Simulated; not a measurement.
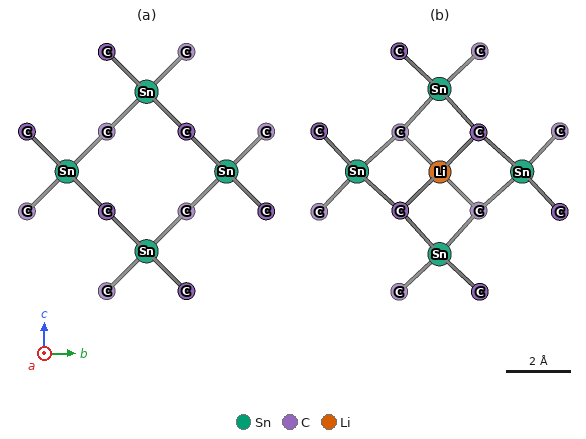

Left: perfect SnC. Right: the same region with one point defect, after relaxing the atoms in a supercell of 64 sites. A ball-and-stick model of the atoms within 5.4 Å of one point, in a slice 3.4 Å thick across the line of sight, seen along the a axis.

The calculation used DFT, PBEsol, PAW, plane waves. Settings: plane-wave cutoff 420 eV; k-point mesh 1 × 1 × 1; mesh shifted by (0.25, 0.25, 0.25); no spin polarisation. Fermi-Dirac smearing of 0.01 eV. A uniform background neutralises the charged cell. The axes drawn are those of the host's conventional cell.

Which defect is it?

Answer. An extra lithium atom is put between the host's atoms (an interstitial).

The charge state of the cell is +1.

How does the lattice respond?

Answer. The Li atom starts at a place that has, in the undisturbed host, about 4 C at 2.18 Å, 6 Sn at 2.51 to 2.52 Å around it and ends with 4 C at 2.13 to 2.17 Å. Of the host's atoms, a tin atom moves furthest from its site, by 0.09 Å.

Limits of the set-up: the cell is charged, on a uniform background, and energies carry no finite-size correction.

Cost: the PBEsol relaxation behind this (65 atoms in its input) took 7.5 s of wall time on one NVIDIA GB300 GPU, with 8 threads of Arm Neoverse V2. The command was `dft run in.yaml --threads 8 --pin off --max-ram 118750MiB --runs-dir r --events-out ev --progress --plain --backend cuda --devices 0,`. The machine was shared with other jobs. The program was a development build.
